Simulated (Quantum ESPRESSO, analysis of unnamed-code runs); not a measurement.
# Vibrations at O_Si (A centre) in Si (Fd-3m) from displaced atoms (Quantum ESPRESSO)

Aim: the highest vibrational modes at O_Si (A centre) in Si (Fd-3m), charge 0, from forces under small displacements. Model: a cell of 54 host atoms with 1 Si taken out and 1 O put in.

Main program and level: Quantum ESPRESSO 7.5; Quantum ESPRESSO plane-wave DFT, PBE, GBRV 1.5 PBE potentials; relaxation and finite-displacement force constants of a defect supercell.

**1. Set-up**

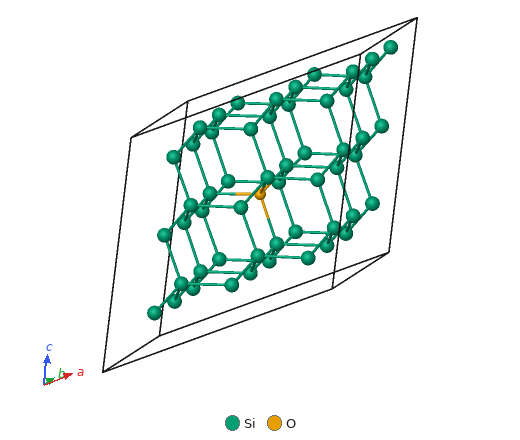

Start, viewed slightly off an axis; silicon teal, oxygen orange.

The cell holds 54 atoms: 53 Si and 1 O. Its edges and angles: a = 11.600 Å, b = 11.600 Å, c = 11.600 Å, α = 60.0°, β = 60.0°, γ = 60.0°. It derives from Si. Nearest the centre at fractional (0.333, 0.667, 0.667): O35 at 0.04 Å, Si18 at 2.35 Å, Si36 at 2.37 Å, Si30 at 2.38 Å, Si34 at 2.38 Å, Si17 at 3.84 Å, Si25 at 3.85 Å, Si47 at 3.86 Å.

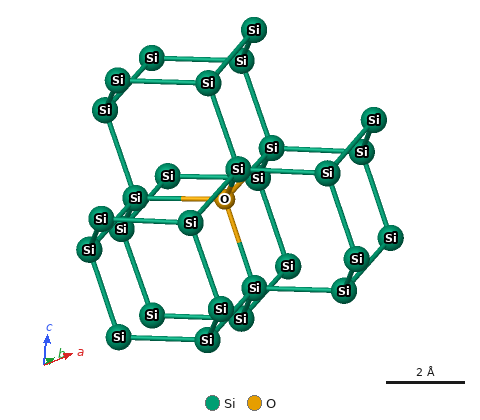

The atoms within 5 Å of the centre.

The host's cell was relaxed beforehand at this level; the supercell's shortest repeat is 11.6 Å, and it is sampled at the zone centre.

**2. Relaxation**

Harmonic modes want a structure without forces; the start is slightly displaced and has no symmetry.

pw.in

```
&CONTROL
  calculation = 'relax'
  prefix = 'pwscf'
  outdir = './tmp'
  pseudo_dir = './pseudo'
  tprnfor = .true.
  disk_io = 'low'
  nstep = 90
  forc_conv_thr = 0.00047
  etot_conv_thr = 0.0001
/
&SYSTEM
  ibrav = 0
  nat = 54
  ntyp = 2
  ecutwfc = 45
  ecutrho = 360
  nbnd = 117
  occupations = 'smearing'
  smearing = 'fd'
  degauss = 0.00073499
  nosym = .true.
/
&ELECTRONS
  conv_thr = 5d-08
  electron_maxstep = 100
  mixing_beta = 0.5
/
&IONS
  ion_dynamics = 'bfgs'
/
ATOMIC_SPECIES
Si    28.0850 si_pbe_v1.uspp.F.UPF
O     15.9990 o_pbe_v1.2.uspp.F.UPF
CELL_PARAMETERS angstrom
   0.0000000000    8.2023517033    8.2023517033
   8.2023517033    0.0000000000    8.2023517033
   8.2023517033    8.2023517033    0.0000000000
ATOMIC_POSITIONS crystal
Si     0.0000213758   -0.0005227037    0.0005249533
Si     0.0828251935    0.0820280056    0.0830099967
Si     0.0007204017   -0.0016205214    0.3350638419
Si     0.0846749034    0.0826444182    0.4162208922
Si    -0.0009739287    0.0009204346    0.6659390077
Si     0.0810500246    0.0847797801    0.7498250847
Si    -0.0011247232    0.3310899950   -0.0012335110
Si     0.0826374131    0.4178586599    0.0817114186
Si    -0.0026155076    0.3313463321    0.3356069921
Si     0.0838851576    0.4163220555    0.4160261466
Si     0.0000675386    0.3314763340    0.6657254397
Si     0.0843045803    0.4142186457    0.7509688649
Si     0.0003047703    0.6652946406    0.0013125522
Si     0.0835947960    0.7498551778    0.0832738813
Si     0.0024322471    0.6667193595    0.3310403272
Si     0.0856429283    0.7479086729    0.4159286625
Si     0.0031126561    0.6649479883    0.6672122600
Si     0.0850253737    0.7493625771    0.7484442307
Si     0.3340695628   -0.0008578726    0.0005126385
Si     0.4167540923    0.0820102945    0.0858765970
Si     0.3328403243    0.0007257503    0.3329790715
Si     0.4170431108    0.0825980970    0.4152308283
Si     0.3323484911   -0.0014355510    0.6697458266
Si     0.4161629630    0.0801934117    0.7516867243
Si     0.3348172656    0.3341481594   -0.0016618451
Si     0.4154000849    0.4172592175    0.0840015256
Si     0.3345638035    0.3313201152    0.3348890082
Si     0.4171563119    0.4159561632    0.4168218165
Si     0.3324845179    0.3341610790    0.6654781387
Si     0.4187357051    0.4157919598    0.7500635105
Si     0.3336557912    0.6657226744    0.0008998398
Si     0.4162331231    0.7515004004    0.0837570025
Si     0.3332870379    0.6636256692    0.3340136177
Si     0.4174264407    0.7475944890    0.4153500825
O      0.3344753662    0.6640036252    0.6696297187
Si     0.4178757963    0.7496924654    0.7491665016
Si     0.6672819829    0.0006693086   -0.0009919101
Si     0.7485070457    0.0846814852    0.0829359593
Si     0.6659077998    0.0012340460    0.3321638179
Si     0.7518495632    0.0818362530    0.4165947644
Si     0.6659361341    0.0005136256    0.6663163598
Si     0.7511239264    0.0828729480    0.7468070192
Si     0.6677905021    0.3290163348    0.0004243947
Si     0.7492472484    0.4188439934    0.0825398875
Si     0.6662838764    0.3360004967    0.3309056462
Si     0.7483711120    0.4177946320    0.4181752144
Si     0.6669257095    0.3350833242    0.6646243200
Si     0.7497242301    0.4154917007    0.7501821557
Si     0.6672202432    0.6684119479   -0.0028902085
Si     0.7510362886    0.7489880787    0.0840634679
Si     0.6664906384    0.6658181759    0.3329119380
Si     0.7493753490    0.7500761710    0.4166050508
Si     0.6687018631    0.6676563177    0.6631559557
Si     0.7499583648    0.7506585187    0.7481139677
K_POINTS gamma
```

Command:

```
OMP_NUM_THREADS=1 mpirun -n 4 pw.x -in pw.in > pw.out
```

What it wrote:

```text
[shortened: banners, details of potentials and solvers, and blank lines are left out]
     gamma-point specific algorithms are used
     bravais-lattice index     =            0
     lattice parameter (alat)  =      21.9206  a.u.
     unit-cell volume          =    7448.0358 (a.u.)^3
     number of atoms/cell      =           54
     number of atomic types    =            2
     number of electrons       =       218.00
     number of Kohn-Sham states=          117
     kinetic-energy cutoff     =      45.0000  Ry
     charge density cutoff     =     360.0000  Ry
     scf convergence threshold =      5.0E-08
     mixing beta               =       0.5000
     number of iterations used =            8  plain     mixing
     energy convergence thresh.=      1.0E-04
     force convergence thresh. =      4.7E-04
     Exchange-correlation= SLA  PW   PBE  PBE
                           (   1   4   3   4   0   0   0)
     nstep                     =           90
     crystal axes: (cart. coord. in units of alat)
               a(1) = (   0.000000   0.707107   0.707107 )
               a(2) = (   0.707107   0.000000   0.707107 )
               a(3) = (   0.707107   0.707107   0.000000 )
     PseudoPot. # 1 for Si read from file:
     si_pbe_v1.uspp.F.UPF
     Pseudo is Ultrasoft + core correction, Zval =  4.0
[...]
PseudoPot. # 2 for O  read from file:
     o_pbe_v1.2.uspp.F.UPF
     Pseudo is Ultrasoft + core correction, Zval =  6.0
[...]
atomic species   valence    mass     pseudopotential
     Si                4.00    28.08500     Si( 1.00)
     O                 6.00    15.99900     O ( 1.00)
     No symmetry found
     site n.     atom                  positions (alat units)
         1        Si     tau(   1) = (   0.0000016   0.0003863  -0.0003545  )
         2        Si     tau(   2) = (   0.1166995   0.1172632   0.1165688  )
         3        Si     tau(   3) = (   0.2357800   0.2374353  -0.0006365  )
         4        Si     tau(   4) = (   0.3527510   0.3541868   0.1183126  )
[...]
number of k points=     1  Fermi-Dirac smearing, width (Ry)=  0.0007
                       cart. coord. in units 2pi/alat
        k(    1) = (   0.0000000   0.0000000   0.0000000), wk =   2.0000000
     Dense  grid:   429721 G-vectors     FFT dimensions: ( 135, 135, 135)
     Smooth grid:   151818 G-vectors     FFT dimensions: (  96,  96,  96)
     starting charge     217.9644, renormalised to     218.0000
     Self-consistent Calculation
     iteration #  1     ecut=    45.00 Ry     beta= 0.50
     total energy              =    -539.48747799 Ry
     estimated scf accuracy    <       2.18086237 Ry
     iteration #  2     ecut=    45.00 Ry     beta= 0.50
     total energy              =    -539.16859602 Ry
     estimated scf accuracy    <       2.16103083 Ry
     iteration #  3     ecut=    45.00 Ry     beta= 0.50
     total energy              =    -539.62097982 Ry
     estimated scf accuracy    <       0.83435787 Ry
[...]
c_bands:  1 eigenvalues not converged
[...]
estimated scf accuracy    <       0.00001448 Ry
[... 466 further cycles ...]
     iteration #  6     ecut=    45.00 Ry     beta= 0.50
     total energy              =    -539.79269908 Ry
     estimated scf accuracy    <          2.2E-09 Ry
     iteration #  7     ecut=    45.00 Ry     beta= 0.50
     total energy              =    -539.79269908 Ry
     estimated scf accuracy    <          7.3E-10 Ry
     iteration #  8     ecut=    45.00 Ry     beta= 0.50
     End of self-consistent calculation
          k = 0.0000 0.0000 0.0000 ( 19007 PWs)   bands (ev):
   -13.9329  -5.8251  -4.6892  -4.5618  -4.5577  -4.5429  -4.5347  -4.5201
    -4.4856  -4.2870  -4.1596  -4.0348  -4.0198  -3.9855  -3.9595  -3.5027
    -3.3661  -2.7368  -2.7096  -2.7031  -2.6975  -2.6935  -2.6756  -2.6398
    -2.6345  -2.5969  -2.5648  -1.7118  -1.5509  -0.8255  -0.8219  -0.8114
[...]
the Fermi energy is     6.2895 ev
!    total energy              =    -539.79269908 Ry
     estimated scf accuracy    <          1.8E-10 Ry
     smearing contrib. (-TS)   =      -0.00000000 Ry
     internal energy E=F+TS    =    -539.79269908 Ry
     The total energy is F=E-TS. E is the sum of the following terms:
     one-electron contribution =      99.41730929 Ry
     hartree contribution      =      50.14477580 Ry
     xc contribution           =    -235.55042982 Ry
     ewald contribution        =    -453.80435435 Ry
     convergence has been achieved in   8 iterations
     Forces acting on atoms (cartesian axes, Ry/au):
     atom    1 type  1   force =     0.00030359    0.00012965   -0.00003541
     atom    2 type  1   force =    -0.00011747   -0.00004404   -0.00003302
     atom    3 type  1   force =    -0.00017295   -0.00013008    0.00011516
     atom    4 type  1   force =     0.00005373   -0.00029260    0.00002222
[...]
Total force =     0.001996     Total SCF correction =     0.000025
     Energy error            =      9.6E-06 Ry
     Gradient error          =      5.4E-04 Ry/Bohr
     number of scf cycles    =  53
     number of bfgs steps    =  52
     energy             old  =    -539.7926894774 Ry
     energy             new  =    -539.7926990781 Ry
     CASE: energy            _new < energy            _old
     new trust radius        =       0.0020595175 bohr
     new conv_thr            =       0.0000000005 Ry
ATOMIC_POSITIONS (crystal)
Si               0.0001690775       -0.0004852502       -0.0020872977
Si               0.0823925371        0.0848692765        0.0802850392
Si              -0.0025514405        0.0022042160        0.3304794951
Si               0.0808056844        0.0851307286        0.4137543120
[...]
Self-consistent Calculation
     iteration #  1     ecut=    45.00 Ry     beta= 0.50
     total energy              =    -539.79270413 Ry
     estimated scf accuracy    <       0.00000172 Ry
     iteration #  2     ecut=    45.00 Ry     beta= 0.50
     total energy              =    -539.79270432 Ry
     estimated scf accuracy    <       0.00000055 Ry
     iteration #  3     ecut=    45.00 Ry     beta= 0.50
     total energy              =    -539.79270440 Ry
     estimated scf accuracy    <       0.00000029 Ry
[...]
estimated scf accuracy    <       0.00000007 Ry
     iteration #  5     ecut=    45.00 Ry     beta= 0.50
     total energy              =    -539.79270445 Ry
     estimated scf accuracy    <       0.00000002 Ry
     iteration #  6     ecut=    45.00 Ry     beta= 0.50
     total energy              =    -539.79270445 Ry
     estimated scf accuracy    <          6.4E-10 Ry
     iteration #  7     ecut=    45.00 Ry     beta= 0.50
     End of self-consistent calculation
          k = 0.0000 0.0000 0.0000 ( 19007 PWs)   bands (ev):
   -13.9321  -5.8251  -4.6891  -4.5612  -4.5577  -4.5429  -4.5347  -4.5201
    -4.4855  -4.2875  -4.1599  -4.0346  -4.0195  -3.9855  -3.9593  -3.5027
    -3.3660  -2.7364  -2.7093  -2.7032  -2.6977  -2.6933  -2.6753  -2.6399
    -2.6345  -2.5968  -2.5651  -1.7120  -1.5509  -0.8254  -0.8221  -0.8113
[...]
the Fermi energy is     6.2895 ev
!    total energy              =    -539.79270445 Ry
     estimated scf accuracy    <          2.5E-10 Ry
     smearing contrib. (-TS)   =      -0.00000000 Ry
     internal energy E=F+TS    =    -539.79270445 Ry
     The total energy is F=E-TS. E is the sum of the following terms:
     one-electron contribution =      99.41990428 Ry
     hartree contribution      =      50.14363300 Ry
     xc contribution           =    -235.55021994 Ry
     ewald contribution        =    -453.80602180 Ry
     convergence has been achieved in   7 iterations
     Forces acting on atoms (cartesian axes, Ry/au):
     atom    1 type  1   force =     0.00012944    0.00009145    0.00003014
     atom    2 type  1   force =    -0.00009452    0.00002485   -0.00006178
     atom    3 type  1   force =    -0.00010977   -0.00004786    0.00005947
     atom    4 type  1   force =     0.00001557   -0.00020458    0.00003195
[...]
Total force =     0.001393     Total SCF correction =     0.000027
     Energy error            =      5.4E-06 Ry
     Gradient error          =      3.5E-04 Ry/Bohr
     bfgs converged in  54 scf cycles and  53 bfgs steps
     (criteria: energy <  1.0E-04 Ry, force <  4.7E-04 Ry/Bohr)
     End of BFGS Geometry Optimization
     Final energy             =    -539.7927044550 Ry
Begin final coordinates
ATOMIC_POSITIONS (crystal)
Si               0.0001690775       -0.0004852502       -0.0020872977
Si               0.0823925371        0.0848692765        0.0802850392
Si              -0.0025514405        0.0022042160        0.3304794951
Si               0.0808056844        0.0851307286        0.4137543120
[...]
End final coordinates
   JOB DONE.
```

It took 59 min on 4 MPI ranks of Arm Neoverse N1, shared host; peak memory 2.9 GiB.

The steps of the relaxation (22 of 54):

```
step  energy less that of the first step (eV)
   0                                   0.0000
   3                                  -0.4126
   5                                  -0.5285
   8                                  -0.5640
  10                                  -0.5726
  13                                  -0.6098
  15                                  -0.6505
  18                                  -0.6926
  20                                  -0.7688
  23                                  -1.0474
  25                                  -1.1341
  28                                  -1.2971
  30                                  -1.3853
  33                                  -1.4962
  35                                  -1.5305
  38                                  -1.5444
  40                                  -1.5519
  43                                  -1.5569
  45                                  -1.5584
  48                                  -1.5594
  50                                  -1.5600
  53                                  -1.5604
```

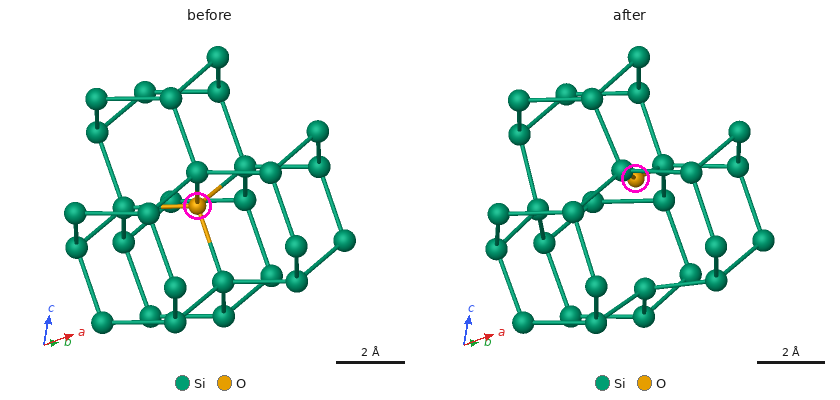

Before and after: the atoms that start within 5 Å of the centre. O35, which moves most, is ringed if it is among them.

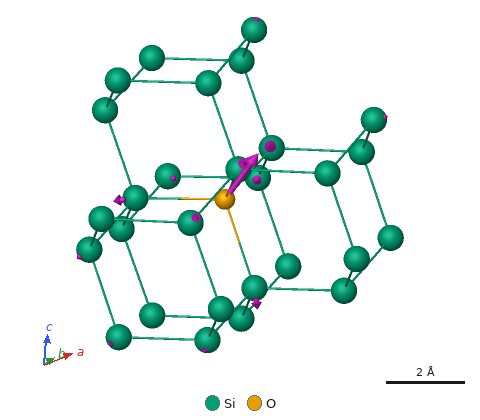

Displacements in the relaxation near the centre, exaggerated; the longest in the cell stands for 1.01 Å.

The atoms that moved most (Å):

```
atom      dx      dy      dz  length
 O35  -0.002   1.014   0.005   1.014
Si36  -0.190   0.081  -0.205   0.291
Si30   0.197   0.065   0.182   0.276
Si18   0.130  -0.184  -0.128   0.259
Si34  -0.091  -0.174   0.127   0.234
Si23  -0.145   0.017  -0.109   0.182
Si29   0.123   0.050   0.123   0.181
Si24   0.008  -0.093   0.026   0.097
```

First to last step the energy falls by 1.560 eV; the largest move, 1.01 Å, is that of O35.

**3. Displaced atoms**

Forces at +u and −u give one row of force constants by a central difference; the threshold is tighter, since small differences of forces are read.

7 atoms, the light atom and those nearest to it (Si25, Si30, Si31, O35, Si36, Si47 and Si53) are moved by ±0.015 Å along x, y and z, one at a time: 42 runs. The first:

pw.in

```
&CONTROL
  calculation = 'scf'
  prefix = 'pwscf'
  outdir = './tmp'
  pseudo_dir = './pseudo'
  tprnfor = .true.
  disk_io = 'low'
/
&SYSTEM
  ibrav = 0
  nat = 54
  ntyp = 2
  ecutwfc = 45
  ecutrho = 360
  nbnd = 117
  occupations = 'smearing'
  smearing = 'fd'
  degauss = 0.00073499
  nosym = .true.
/
&ELECTRONS
  conv_thr = 1d-09
  electron_maxstep = 100
  mixing_beta = 0.5
  startingpot = 'file'
  startingwfc = 'file'
/
ATOMIC_SPECIES
Si    28.0850 si_pbe_v1.uspp.F.UPF
O     15.9990 o_pbe_v1.2.uspp.F.UPF
CELL_PARAMETERS angstrom
   0.0000000000    8.2023517033    8.2023517033
   8.2023517033    0.0000000000    8.2023517033
   8.2023517033    8.2023517033    0.0000000000
ATOMIC_POSITIONS crystal
Si     0.0001690775   -0.0004852502   -0.0020872977
Si     0.0823925371    0.0848692765    0.0802850392
[... 15 atom lines left out ...]
Si     0.0581121434    0.7606991916    0.7529598004
[... 4 atom lines left out ...]
Si     0.3355423883   -0.0179172592    0.6685925549
[... 6 atom lines left out ...]
Si     0.4217725273    0.4349199867    0.7549325957
[... 3 atom lines left out ...]
Si     0.4200529202    0.7604290551    0.3914702400
O      0.3967718944    0.6023458978    0.7310044585
Si     0.4219306300    0.7206993299    0.7549684646
[... 17 atom lines left out ...]
Si     0.7433931430    0.7537105868    0.7486548369
K_POINTS gamma
```

What it wrote:

```text
[shortened: banners, details of potentials and solvers, and blank lines are left out]
[banner, memory and clock lines left out]
     gamma-point specific algorithms are used
     bravais-lattice index     =            0
     lattice parameter (alat)  =      21.9206  a.u.
     unit-cell volume          =    7448.0358 (a.u.)^3
     number of atoms/cell      =           54
     number of atomic types    =            2
     number of electrons       =       218.00
     number of Kohn-Sham states=          117
     kinetic-energy cutoff     =      45.0000  Ry
     charge density cutoff     =     360.0000  Ry
     scf convergence threshold =      1.0E-09
     mixing beta               =       0.5000
     number of iterations used =            8  plain     mixing
     Exchange-correlation= SLA  PW   PBE  PBE
                           (   1   4   3   4   0   0   0)
     crystal axes: (cart. coord. in units of alat)
               a(1) = (   0.000000   0.707107   0.707107 )
[...]
The initial density is read from file :
     ./tmp/pwscf.save/charge-density
     Self-consistent Calculation
     iteration #  1     ecut=    45.00 Ry     beta= 0.50
     total energy              =    -539.79147204 Ry
     estimated scf accuracy    <       0.00310503 Ry
     iteration #  2     ecut=    45.00 Ry     beta= 0.50
[...]
total energy              =    -539.79259037 Ry
     estimated scf accuracy    <          2.5E-09 Ry
     iteration # 11     ecut=    45.00 Ry     beta= 0.50
[...]
k = 0.0000 0.0000 0.0000 ( 19007 PWs)   bands (ev):
   -13.9299  -5.8254  -4.6865  -4.5618  -4.5572  -4.5443  -4.5342  -4.5215
[...]
the Fermi energy is     6.2900 ev
!    total energy              =    -539.79259037 Ry
     estimated scf accuracy    <          6.9E-10 Ry
[...]
convergence has been achieved in  11 iterations
     Forces acting on atoms (cartesian axes, Ry/au):
     atom    1 type  1   force =     0.00015647    0.00007418    0.00004784
[...]
Total force =     0.009673     Total SCF correction =     0.000052
```

Run time: 75 s. Hardware: 4 MPI ranks; peak memory 2.9 GiB; 5 min of CPU time.

Force on O35 when it is itself moved (eV/Å):

```
move       Fx       Fy       Fz
  −x   0.2236   0.0002   0.2081
  +x  -0.2297   0.0004  -0.2075
  −y  -0.0032   0.0585   0.0006
  +y  -0.0030  -0.0507  -0.0002
  −z   0.2046   0.0007   0.2269
  +z  -0.2110  -0.0001  -0.2266
```

The 42 runs took 53 min together.

**4. The modes**

The force constants among the moved atoms are symmetrised, corrected on the diagonal by the sum over all atoms, weighted by the masses and diagonalised.

Frequencies (cm⁻¹): 118, 152, 158, 214, 226, 254, 272, 339, 352, 354, 356, 364, 365, 367, 371, 419, 420, 473, 478, 505, 788.

The highest, neighbours within 1.3 cm⁻¹ together:

```
mode (cm⁻¹)  modes   mostly on  share
        788      1         O35   0.78
        505      1  2 Si atoms   0.87
        478      1  6 Si atoms   1.00
        473      1  6 Si atoms   1.00
        420      2  6 Si atoms   1.00
        371      1  4 Si atoms   0.97
        367      1  4 Si atoms   0.99
        364      2  4 Si atoms   0.98
```

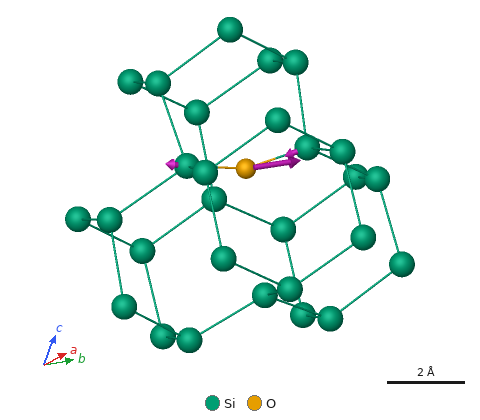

Displacements in the mode at 788 cm⁻¹; arrows are exaggerated.

With one mass changed (modes that lie mostly on that atom and can be followed):

```
atom  new mass (u)  mode (cm⁻¹)  with the new mass (cm⁻¹)  old over new
 O35        17.999          788                       754         1.046
 O35        17.999          152                       146         1.038
 O35        17.999          118                       112         1.053
```

**5. What came out**

```yaml
atoms_displaced: 7
highest_modes: 788, 505, 478, 473 cm⁻¹
highest_mode_lies_on: O35, share 0.78
```

What this shows: The highest mode lies at 788 cm⁻¹, with a share of 0.78 on O35. In the relaxed cell the nearest neighbours of O35 are Si36 at 1.71 Å, Si30 at 1.71 Å and Si31 at 3.20 Å. A mass of 18.00 u on O35 moves the 788 cm⁻¹ mode to 754 cm⁻¹, a ratio of 1.046 against 1.061 for the atom alone on a fixed wall. The host's spectrum isn't part of this session; modes inside it are discrete here only because the other atoms are held. The runs told in this session's steps took 1.9 h of wall time together, on 4 MPI ranks. Limits: harmonic modes at zero temperature, one cell at the zone centre, and PBE's own bond lengths, which move frequencies by a few per cent; hydrogen in a bridge or a short hydrogen bond is strongly anharmonic, and modes on the outer displaced atoms depend on the cut.

[Logs are printed without paths, hosts, clocks, repeated set-up lines and the standing remarks that a program may print on its own settings, such as how far it seeks lower states.]

[Hosts, paths, dates, database ids (printed as entryN), source tags and the programs' standing remarks are cut or masked in the printed files.]
